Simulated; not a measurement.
# Ga3B: one candidate structure, part 2 of 3

Aim: relax Ga3B from this start, AlF3 type (R-3c, No. 167), and see where it ends.

DFT PBE, scalar-relativistic, plane waves, PAW.

## (3) Coarse relaxation

File input.yaml:

```yaml
crystal:
  lattice:
    - [2.8106214672, 1.6227130606, 4.7299494212]
    - [-2.8106214672, 1.6227130606, 4.7299494212]
    - [0.0, -3.2454261213, 4.7299494212]
  atoms:
    - { symbol: Ga, position: [0.1775, 0.3225, 0.75] }
    - { symbol: Ga, position: [0.75, 0.1775, 0.3225] }
    - { symbol: Ga, position: [0.3225, 0.75, 0.1775] }
    - { symbol: Ga, position: [0.8225, 0.6775, 0.25] }
    - { symbol: Ga, position: [0.25, 0.8225, 0.6775] }
    - { symbol: Ga, position: [0.6775, 0.25, 0.8225] }
    - { symbol: B, position: [0.5, 0.5, 0.5] }
    - { symbol: B, position: [0.0, 0.0, 0.0] }
basis:
  ecutwfc: 420
kpoints:
  mp_grid: { grid: [6, 6, 6] }
hamiltonian:
  xc: pbe
scf:
  occupations: { method: gaussian, width: 0.1 }
  lower_state_search: "off"
output:
  forces: true
  stress: true
  eigenvalues: true
relax:
  adjacent_minimum: "off"
  f_tol: 0.04
  max_steps: 70
  cell: { stress_tol: 0.4 }
```

Command:

```bash
$ dft run input.yaml --threads 1 --pin off --max-ram 2560MiB --backend cpu --events-out ev --progress --plain --runs-dir out
```

Output:

```text
Warning: RAYON_NUM_THREADS=1 ignored (pool sized by the plan → 1); use --threads N
Engine: dft, x86_64-unknown-linux-gnu
Pseudopotentials: kind: paw
Pseudopotential: Ga, paw, valence charge 13, recommended cutoff 420 eV (normal), Ga.paw
Pseudopotential: B, paw, valence charge 3, recommended cutoff 420 eV (normal), B.paw
Functional definition: PBE
  parameter kappa = 0.804
  parameter beta = 0.06672455060314922
  exchange = pbe_x(kappa = kappa, mu = beta*pi^2/3)
  correlation = pbe_c(beta = beta)
Crystal: 8 atoms, lattice volume = 129.435 Å³
Basis set: ecut = 420 eV, 2547 PW (Γ), exchange–correlation on 80×80×80 points (8 copies of the dense FFT grid, shifted against one another)
Bands: 51, of which v1, the nominal top of the filled ones, is band 42 counted from 1 (41 counted from 0)
Symmetry: 12 space group operations
Space group: R-3c (ITA 167), of the structure as read, at distance tolerance 5.1e-5 Å
k-points: 32 of 216
Non-local potential: Ga, projectors of the file, l = 0: 2, l = 1: 2, l = 2: 3, l = 3: 1
Non-local potential: B, projectors of the file, l = 0: 2, l = 1: 2, l = 2: 1
PAW form: soft (Blöchl's): semilocal exchange-correlation on the pseudo side does not see the compensation charge
PAW one-centre angular grid: Ga, 590 points (default); XC on 64 Gauss nodes
PAW one-centre angular grid: B, 110 points (default); XC on 64 Gauss nodes
Initial density: superposition of atomic densities (neutral atoms: chi_scale 0, normalization atom), corrected by the library's trained network
Initial wavefunctions: pseudopotential atomic-orbital guess
Functional: x = pbe(κ = 0.804, μ = 0.2195149727645171), c = pbe(β = 0.06672455060314922)
SCF iter   1: F=—  HF=-23003.873218 eV  |F-HF|=—  |Δ(HF+E_count)|=         —  Δρ=2.93e-3  dr2=1.54e-2  ethr=1.77e-3  ⟨swp⟩=6.2  Hψ=5792  notcnv=0  defer=2
preconditioner: auto → Kerker (q_TF=auto, 2.539 Å⁻¹)  [metal: Δε(μ)=0.031 eV  Ē_g=15.263 eV  σ=0.100 eV  W_gap=0.17  n_scr=26 (ndim 8)  ℏωp=29.9 eV  f_vac=0.005  D(μ)=5.11/eV (n_scr^D=52)]
SCF iter   2: F=—  HF=-23003.871401 eV  |F-HF|=—  |Δ(HF+E_count)|=   1.82e-3  Δρ=1.69e-3  dr2=4.62e-3  ethr=1.83e-5  ⟨swp⟩=2.8  Hψ=3248  notcnv=0  defer=6
SCF iter   3: F=—  HF=-23003.871822 eV  |F-HF|=—  |Δ(HF+E_count)|=   4.20e-4  Δρ=7.36e-4  dr2=7.95e-4  ethr=5.50e-6  ⟨swp⟩=2.0  Hψ=2902  notcnv=0  defer=6
SCF iter   4: F=—  HF=-23003.871594 eV  |F-HF|=—  |Δ(HF+E_count)|=   2.28e-4  Δρ=3.45e-4  dr2=1.73e-4  ethr=9.46e-7  ⟨swp⟩=2.0  Hψ=2898  notcnv=0  defer=6
SCF iter   5: F=—  HF=-23003.871645 eV  |F-HF|=—  |Δ(HF+E_count)|=   5.14e-5  Δρ=8.43e-5  dr2=1.44e-5  ethr=2.06e-7  ⟨swp⟩=2.0  Hψ=1936  notcnv=0  defer=6
SCF iter   6: F=—  HF=-23003.871643 eV  |F-HF|=—  |Δ(HF+E_count)|=   2.43e-6  Δρ=3.09e-5  dr2=2.06e-6  ethr=1.71e-8  ⟨swp⟩=2.2  Hψ=2764  notcnv=0  defer=6
SCF iter   7: F=—  HF=-23003.871643 eV  |F-HF|=—  |Δ(HF+E_count)|=   2.61e-7  Δρ=7.92e-6  dr2=1.17e-7  ethr=2.46e-9  ⟨swp⟩=2.0  Hψ=1845  notcnv=0  defer=6
SCF iter   8: F=-23003.871643 eV  HF=-23003.871643 eV  |F-HF|=4.66e-10  |Δ(HF+E_count)|=   4.00e-8  Δρ=2.47e-6  dr2=1.02e-8  ethr=1.19e-10  ⟨swp⟩=8.4  Hψ=6660  notcnv=0
SCF 1 converged in 8 iterations: F = -23003.871643 eV  dr2 = 1.02e-8
relax step   1: F+E_penalty+E_count = -23003.87164293 eV  Δ(F+E_penalty+E_count) = +0.000e0 eV  max|allowed force component| = 1.044e0 eV/Å  Δτ_max = 0.0000 Å  P = +15.551 GPa  Ω = 129.435 Å³  (8 SCF iters, dr2 threshold 1.00e-7 eV, accepted)
Crystal: 8 atoms, lattice volume = 138.522 Å³
Basis set: ecut = 420 eV, 2717 PW (Γ), exchange–correlation on 80×80×80 points (8 copies of the dense FFT grid, shifted against one another)
Initial density: handed on by an earlier stage of this run
Initial wavefunctions: those handed on with the density
iter 1 solved again at ethr=3.78e-4 eV; its pass at ethr=3.10e-3 eV (dr2=3.17e-1 eV) is discarded
SCF iter   1: F=—  HF=-23005.369686 eV  |F-HF|=—  |Δ(HF+E_count)|=         —  Δρ=1.24e-2  dr2=3.23e-1  ethr=3.78e-4  ⟨swp⟩=1.2  Hψ=7848  notcnv=0
preconditioner: auto → Kerker (q_TF=auto, 2.510 Å⁻¹)  [metal: Δε(μ)=0.007 eV  Ē_g=14.995 eV  σ=0.100 eV  W_gap=0.04  n_scr=26 (ndim 8)  ℏωp=28.9 eV  f_vac=0.000  D(μ)=4.45/eV (n_scr^D=26)]
SCF iter   2: F=—  HF=-23005.300858 eV  |F-HF|=—  |Δ(HF+E_count)|=   6.88e-2  Δρ=5.79e-3  dr2=7.24e-2  ethr=3.78e-4  ⟨swp⟩=2.1  Hψ=2210  notcnv=0
SCF iter   3: F=—  HF=-23005.286868 eV  |F-HF|=—  |Δ(HF+E_count)|=   1.40e-2  Δρ=2.58e-3  dr2=6.57e-3  ethr=8.62e-5  ⟨swp⟩=2.0  Hψ=3037  notcnv=0
SCF iter   4: F=—  HF=-23005.280946 eV  |F-HF|=—  |Δ(HF+E_count)|=   5.92e-3  Δρ=8.84e-4  dr2=1.25e-3  ethr=7.82e-6  ⟨swp⟩=2.0  Hψ=2983  notcnv=0  defer=1
SCF iter   5: F=—  HF=-23005.280993 eV  |F-HF|=—  |Δ(HF+E_count)|=   4.74e-5  Δρ=4.62e-4  dr2=2.82e-4  ethr=1.49e-6  ⟨swp⟩=2.0  Hψ=2953  notcnv=0  defer=1
SCF iter   6: F=—  HF=-23005.280854 eV  |F-HF|=—  |Δ(HF+E_count)|=   1.39e-4  Δρ=1.18e-4  dr2=2.70e-5  ethr=3.36e-7  ⟨swp⟩=2.0  Hψ=2982  notcnv=0  defer=1
SCF iter   7: F=—  HF=-23005.280855 eV  |F-HF|=—  |Δ(HF+E_count)|=   1.40e-6  Δρ=4.83e-5  dr2=3.95e-6  ethr=3.21e-8  ⟨swp⟩=2.0  Hψ=2956  notcnv=0  defer=1
SCF iter   8: F=-23005.280854 eV  HF=-23005.280854 eV  |F-HF|=4.04e-8  |Δ(HF+E_count)|=   1.27e-6  Δρ=9.39e-6  dr2=1.51e-7  ethr=9.52e-10  ⟨swp⟩=7.7  Hψ=8427  notcnv=0
SCF 2 converged in 8 iterations: F = -23005.280854 eV  dr2 = 1.51e-7
relax step   2: F+E_penalty+E_count = -23005.28085388 eV  Δ(F+E_penalty+E_count) = -1.409e0 eV  max|allowed force component| = 8.395e-1 eV/Å  Δτ_max = 0.1389 Å  P = +5.803 GPa  Ω = 138.522 Å³  energy of the carried Pulay correction = -5.130e-3 eV  (8 SCF iters, dr2 threshold 8.00e-7 eV, accepted)
Crystal: 8 atoms, lattice volume = 141.680 Å³
Basis set: ecut = 420 eV, 2735 PW (Γ), exchange–correlation on 80×80×80 points (8 copies of the dense FFT grid, shifted against one another)
iter 1 solved again at ethr=2.10e-4 eV; its pass at ethr=3.10e-3 eV (dr2=1.76e-1 eV) is discarded
SCF iter   1: F=—  HF=-23006.243842 eV  |F-HF|=—  |Δ(HF+E_count)|=         —  Δρ=1.22e-2  dr2=1.76e-1  ethr=2.10e-4  ⟨swp⟩=1.2  Hψ=8517  notcnv=0
preconditioner: auto → Kerker (q_TF=auto, 2.501 Å⁻¹)  [metal: Δε(μ)=0.029 eV  Ē_g=14.772 eV  σ=0.100 eV  W_gap=0.16  n_scr=26 (ndim 8)  ℏωp=28.6 eV  f_vac=0.000  D(μ)=4.56/eV (n_scr^D=26)]
SCF iter   2: F=—  HF=-23006.214364 eV  |F-HF|=—  |Δ(HF+E_count)|=   2.95e-2  Δρ=6.01e-3  dr2=4.20e-2  ethr=2.10e-4  ⟨swp⟩=2.1  Hψ=1992  notcnv=0
SCF iter   3: F=—  HF=-23006.209859 eV  |F-HF|=—  |Δ(HF+E_count)|=   4.50e-3  Δρ=1.92e-3  dr2=3.22e-3  ethr=5.00e-5  ⟨swp⟩=2.0  Hψ=2981  notcnv=0
SCF iter   4: F=—  HF=-23006.207004 eV  |F-HF|=—  |Δ(HF+E_count)|=   2.86e-3  Δρ=7.15e-4  dr2=9.45e-4  ethr=3.84e-6  ⟨swp⟩=2.0  Hψ=2978  notcnv=0
SCF iter   5: F=—  HF=-23006.207015 eV  |F-HF|=—  |Δ(HF+E_count)|=   1.10e-5  Δρ=2.91e-4  dr2=1.30e-4  ethr=1.13e-6  ⟨swp⟩=2.4  Hψ=3028  notcnv=0
SCF iter   6: F=—  HF=-23006.206978 eV  |F-HF|=—  |Δ(HF+E_count)|=   3.77e-5  Δρ=9.00e-5  dr2=1.25e-5  ethr=1.55e-7  ⟨swp⟩=2.0  Hψ=2984  notcnv=0
SCF iter   7: F=—  HF=-23006.206979 eV  |F-HF|=—  |Δ(HF+E_count)|=   1.53e-6  Δρ=3.59e-5  dr2=1.56e-6  ethr=1.49e-8  ⟨swp⟩=2.0  Hψ=2975  notcnv=0
SCF iter   8: F=-23006.206978 eV  HF=-23006.206978 eV  |F-HF|=1.03e-8  |Δ(HF+E_count)|=   1.20e-6  Δρ=7.49e-6  dr2=9.23e-8  ethr=9.52e-10  ⟨swp⟩=7.6  Hψ=8399  notcnv=0
SCF 3 converged in 8 iterations: F = -23006.206978 eV  dr2 = 9.23e-8
relax step   3: F+E_penalty+E_count = -23006.20697799 eV  Δ(F+E_penalty+E_count) = -9.261e-1 eV  max|allowed force component| = 5.697e-1 eV/Å  Δτ_max = 0.1956 Å  P = -0.944 GPa  Ω = 141.680 Å³  energy of the carried Pulay correction = -6.833e-3 eV  (8 SCF iters, dr2 threshold 8.00e-7 eV, accepted)
[... 12 lines left out ...]
relax step   4: F+E_penalty+E_count = -23006.84007234 eV  Δ(F+E_penalty+E_count) = -6.331e-1 eV  max|allowed force component| = 3.136e-1 eV/Å  Δτ_max = 0.1959 Å  P = -3.643 GPa  Ω = 136.793 Å³  energy of the carried Pulay correction = -4.181e-3 eV  (7 SCF iters, dr2 threshold 8.00e-7 eV, accepted)
[... 11 lines left out ...]
relax step   5: F+E_penalty+E_count = -23007.20659059 eV  Δ(F+E_penalty+E_count) = -3.665e-1 eV  max|allowed force component| = 1.648e-1 eV/Å  Δτ_max = 0.1903 Å  P = -2.643 GPa  Ω = 126.855 Å³  energy of the carried Pulay correction = +1.523e-3 eV  (6 SCF iters, dr2 threshold 8.00e-7 eV, accepted)
[... 11 lines left out ...]
relax step   6: F+E_penalty+E_count = -23007.28006533 eV  Δ(F+E_penalty+E_count) = -7.347e-2 eV  max|allowed force component| = 1.267e-2 eV/Å  Δτ_max = 0.0174 Å  P = +0.369 GPa  Ω = 122.045 Å³  energy of the carried Pulay correction = +4.446e-3 eV  (6 SCF iters, dr2 threshold 8.00e-7 eV, accepted)
[... 10 lines left out ...]
relax step   7: F+E_penalty+E_count = -23007.28067851 eV  Δ(F+E_penalty+E_count) = -6.132e-4 eV  max|allowed force component| = 1.139e-2 eV/Å  Δτ_max = 0.0007 Å  P = +0.204 GPa  Ω = 122.372 Å³  energy of the carried Pulay correction = +4.243e-3 eV  (5 SCF iters, dr2 threshold 7.37e-7 eV, accepted)
Initial wavefunctions: pseudopotential atomic-orbital guess (no wavefunctions were taken with the density)
iter 1 solved again at ethr=6.16e-7 eV; its pass at ethr=3.10e-3 eV (dr2=5.18e-4 eV) is discarded
SCF iter   1: F=—  HF=-23007.277198 eV  |F-HF|=—  |Δ(HF+E_count)|=         —  Δρ=2.43e-4  dr2=4.72e-6  ethr=6.16e-7  ⟨swp⟩=2.2  Hψ=9010  notcnv=0
preconditioner: auto → Kerker (q_TF=auto, 2.562 Å⁻¹)  [metal: Δε(μ)=0.056 eV  Ē_g=15.095 eV  σ=0.100 eV  W_gap=0.29  n_scr=32 (ndim 8)  ℏωp=30.8 eV  f_vac=0.000  D(μ)=3.79/eV (n_scr^D=26)]
SCF iter   2: F=—  HF=-23007.277432 eV  |F-HF|=—  |Δ(HF+E_count)|=   2.34e-4  Δρ=1.46e-4  dr2=4.84e-6  ethr=5.62e-9  ⟨swp⟩=2.0  Hψ=2814  notcnv=0
SCF iter   3: F=—  HF=-23007.277507 eV  |F-HF|=—  |Δ(HF+E_count)|=   7.56e-5  Δρ=3.83e-5  dr2=2.79e-7  ethr=5.62e-9  ⟨swp⟩=2.0  Hψ=2683  notcnv=0
SCF iter   4: F=—  HF=-23007.277513 eV  |F-HF|=—  |Δ(HF+E_count)|=   5.62e-6  Δρ=7.52e-6  dr2=2.28e-8  ethr=3.32e-10  ⟨swp⟩=2.0  Hψ=2989  notcnv=0
SCF iter   5: F=-23007.277513 eV  HF=-23007.277513 eV  |F-HF|=4.34e-9  |Δ(HF+E_count)|=   2.54e-7  Δρ=1.37e-6  dr2=7.36e-10  ethr=6.10e-12  ⟨swp⟩=4.6  Hψ=6098  notcnv=0
SCF 8 converged in 5 iterations: F = -23007.277513 eV  dr2 = 7.36e-10
relax step   8: F+E_penalty+E_count = -23007.27751307 eV  Δ(F+E_penalty+E_count) = +3.165e-3 eV  max|allowed force component| = 1.130e-2 eV/Å  Δτ_max = 0.0000 Å  P = +0.181 GPa  Ω = 122.372 Å³  stress off target by 2.19e-1 GPa  SCF on the basis re-selected at this cell (its energy is not comparable with the rows above)  (5 SCF iters)
basis re-selected at this cell: Δ(F+E_penalty+E_count) = +3.165e-3 eV, ΔP = -0.023 GPa vs the last step (what re-selecting the basis moved, of the pressure what is left beyond the Pulay correction that the steps carried, after the strain that the cell walked since its last selection, with what the two solves' SCF thresholds leave and, on support functions, any second-order correction that the steps lacked; it is no measure of the basis error at this ecutwfc). This SCF's stress stands 2.19e-1 GPa from its target on what of the cell is left free (relax.cell.stress_tol is 4.00e-1 GPa) and its largest allowed force component is 1.13e-2 eV/Å (relax.f_tol is 4.00e-2 eV/Å): within both
SCF converged after 5 iterations
Free energy (F): -23007.277513 eV
Harris-Foulkes:  -23007.277513 eV  (|F-HF|=4.34e-9)
Internal energy: -23007.258539 eV  (E = F + TS)
E sigma→0 (E₀):  -23007.268026 eV
Entropy (-TS):   -0.018974 eV (-2.372 meV/atom)
Fermi energy:    10.228833 eV
--- Per-component energies (eV) ---
  E_band       = -149.143606
  E_kinetic    = 781.676245
  E_local      = -10749.110678  (includes V_loc(G=0)·N_el)
  E_nonlocal   = 2562.982064
  E_hartree    = 5065.219531
  E_xc         = -478.531978
  E_vxc        = -423.272899  (∫ρ·V_xc dr)
  E_paw        = -12077.783786  (= ΣΔE_a)
  E_vpaw       = -2451.857682  (= ΣTr[D̂ρ^β])
  E_aug_tail   = -0.000573  (compensation charges beyond the density's cutoff)
  E_ewald      = -8111.709364
  E_smearing   = -0.018974  (= −TS)
  E_closure    = -0.000000  (closes the sum)
  Σ components = -23007.277513   (vs F -23007.277513, Δ=0.00e0)
--- Forces (eV/Å), atoms counted from 1 ---
  atom   1  Ga     0.01129670     0.00000000    -0.00000000
  atom   2  Ga    -0.00564835     0.00978323     0.00000000
  atom   3  Ga    -0.00564835    -0.00978323    -0.00000000
  atom   4  Ga    -0.01129670    -0.00000000     0.00000000
  atom   5  Ga     0.00564835    -0.00978323    -0.00000000
  atom   6  Ga     0.00564835     0.00978323     0.00000000
  atom   7  B      0.00000000    -0.00000000    -0.00000000
  atom   8  B      0.00000000     0.00000000     0.00000000
  max |Σ_I F_I| component: 6.94e-18 eV/Å
--- Stress (GPa, compression-positive) ---
        0.218901       0.000000      -0.000000
        0.000000       0.218901       0.000000
       -0.000000       0.000000       0.105509
  P = ⅓ Tr σ = 0.1811 GPa (1.811 kbar)
--- Band table (eV; the first three rows and the last of 32) ---
  k-point 0: bands = ["-4.7929", "-4.7674", "-4.7674", "-4.7670", "-4.7576", "-4.7458", "-4.7458", "-4.7001", "-4.6939", "-4.6939", "-4.6838", "-4.6480", "-4.6480", "-4.6450", "-4.6164", "-4.6164", "-4.6136", "-4.6136", "-4.5768", "-4.5716", "-4.5716", "-4.5617", "-4.5597", "-4.5386", "-4.5027", "-4.5027", "-4.4941", "-4.4941", "-4.4760", "-4.4760", "-1.8453", "3.0389", "4.5356", "4.7696", "4.7696", "6.1274", "6.1274", "6.8312", "6.8312", "6.9135", "7.1657", "7.2026", "8.2757", "8.9526", "8.9526", "14.8586", "14.8586", "16.4443", "16.4443", "16.4709", "16.7004"]
  k-point 1: bands = ["-4.8061", "-4.7777", "-4.7719", "-4.7580", "-4.7554", "-4.7453", "-4.7334", "-4.7257", "-4.7019", "-4.6810", "-4.6742", "-4.6610", "-4.6589", "-4.6502", "-4.6269", "-4.6225", "-4.6052", "-4.6018", "-4.5874", "-4.5736", "-4.5606", "-4.5528", "-4.5332", "-4.5245", "-4.5096", "-4.5014", "-4.5010", "-4.4893", "-4.4745", "-4.4685", "-1.6489", "2.5230", "4.0630", "4.5701", "4.8269", "5.5312", "5.7143", "6.3759", "6.5487", "7.3457", "7.7350", "8.5189", "8.9024", "9.9411", "10.2263", "13.2036", "14.3558", "15.4526", "16.4072", "16.8068", "16.8954"]
  k-point 2: bands = ["-4.8127", "-4.7939", "-4.7810", "-4.7740", "-4.7612", "-4.7437", "-4.7342", "-4.7270", "-4.7105", "-4.7033", "-4.6701", "-4.6616", "-4.6501", "-4.6498", "-4.6411", "-4.6144", "-4.5952", "-4.5867", "-4.5795", "-4.5685", "-4.5673", "-4.5439", "-4.5149", "-4.5120", "-4.5054", "-4.4945", "-4.4868", "-4.4814", "-4.4777", "-4.4741", "-1.0567", "1.2251", "3.6909", "4.3629", "4.6101", "4.9376", "5.2673", "5.9726", "6.8627", "8.2435", "8.9882", "9.5797", "11.1905", "11.3076", "11.6461", "11.9523", "13.1066", "14.0715", "15.7756", "16.3613", "16.4581"]
  k-point 31: bands = ["-4.8252", "-4.8252", "-4.7140", "-4.7140", "-4.7129", "-4.7129", "-4.7129", "-4.7129", "-4.7016", "-4.7016", "-4.7016", "-4.7016", "-4.6422", "-4.6422", "-4.6169", "-4.6169", "-4.6169", "-4.6169", "-4.5746", "-4.5746", "-4.5493", "-4.5493", "-4.5493", "-4.5493", "-4.5175", "-4.5175", "-4.4858", "-4.4858", "-4.4858", "-4.4858", "-0.3085", "-0.3085", "4.7872", "4.7872", "4.7872", "4.7872", "5.1189", "5.1189", "9.0592", "9.0592", "9.5116", "9.5116", "9.5116", "9.5116", "13.1292", "13.1292", "13.8148", "13.8148", "13.8148", "13.8148", "14.7992"]
--- Relaxed structure (7 steps of the walk, 7 accepted, 1 SCFs on fresh bases) ---
  F+E_penalty+E_count = -23007.27751307 eV   max|allowed force component| = 1.130e-2 eV/Å   (the final SCF, on the basis selected at the relaxed cell)
  cell:  # Å, volume = 122.3723 Å³
    - [2.71511624453247, 1.567573094645062, 4.791986099803643]
    - [-2.71511624453247, 1.567573094645062, 4.791986099803643]
    - [-1.91829539877233e-33, -3.1351461893407793, 4.7919860997870725]
  atoms:
    - { symbol: Ga, position: [0.05250057698871807, 0.44749942301128165, 0.75] }
    - { symbol: Ga, position: [0.75, 0.052500576988718184, 0.4474994230112818] }
    - { symbol: Ga, position: [0.447499423011282, 0.75, 0.05250057698871813] }
    - { symbol: Ga, position: [0.9474994230112818, 0.5525005769887181, 0.24999999999999994] }
    - { symbol: Ga, position: [0.25, 0.9474994230112819, 0.5525005769887181] }
    - { symbol: Ga, position: [0.5525005769887179, 0.24999999999999978, 0.9474994230112818] }
    - { symbol: B, position: [0.49999999999999994, 0.49999999999999994, 0.49999999999999994] }
    - { symbol: B, position: [-1.6384886401182295e-18, 2.1311979905968916e-19, 1.4253688410570381e-18] }
```

It took 54 s on 1 thread of Intel Xeon 6975P-C (Granite Rapids), shared host; peak memory 0.53 GiB.

Step by step:

```csv
step,energy from step 1 (eV/cell),largest force component (eV/Å),pressure (GPa),volume (Å³)
1,0.0000,1.0437,15.55,129.43
2,-1.4092,0.8395,5.80,138.52
3,-2.3353,0.5697,-0.94,141.68
4,-2.9684,0.3136,-3.64,136.79
5,-3.3349,0.1648,-2.64,126.85
6,-3.4084,0.0127,0.37,122.04
7,-3.4090,0.0114,0.20,122.37
8,-3.4059,0.0113,0.18,122.37
```

Step 1 is the start. Step 8 repeats the geometry before it on a plane-wave basis chosen anew for that cell, so its energy need not be comparable with the rows above.

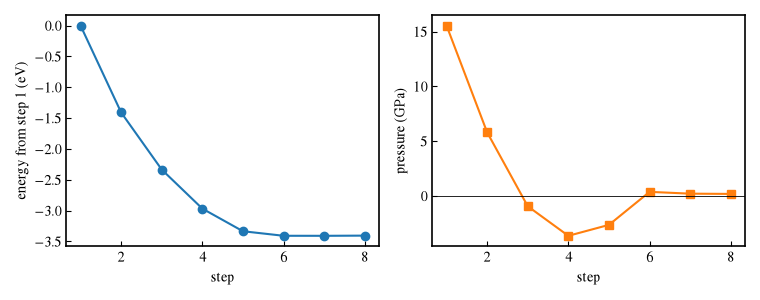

Energy and pressure along the relaxation.

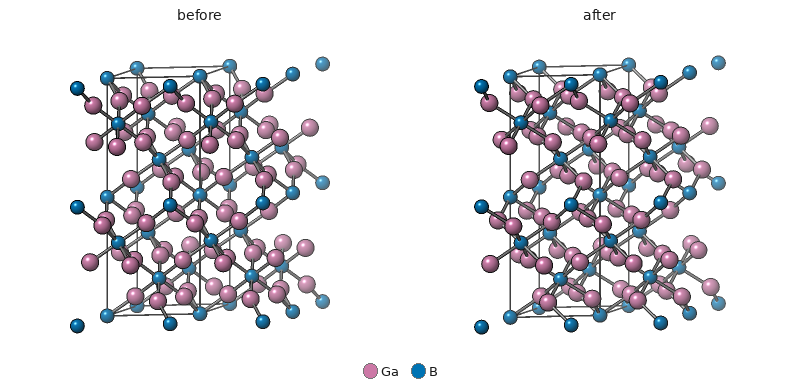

The structure before (left) and after (right) the relaxation, drawn at the same scale.

Lengths and angles in the start's conventional setting:

|  | before | after | change |
| --- | --- | --- | --- |
| a (Å) | 5.621 | 5.430 | -3.4 % |
| b (Å) | 5.621 | 5.430 | -3.4 % |
| c (Å) | 14.190 | 14.376 | +1.3 % |
| volume (Å³/atom) | 16.18 | 15.30 | -5.5 % |
| shortest distance (Å) | 2.049 | 2.246 | +9.6 % |
| space group (0.01 Å) | R-3c | R-3c | same |

Forces and stress were held to the start's 12 operations: a distortion of lower symmetry was not tested.

[end of part 2 of 3]
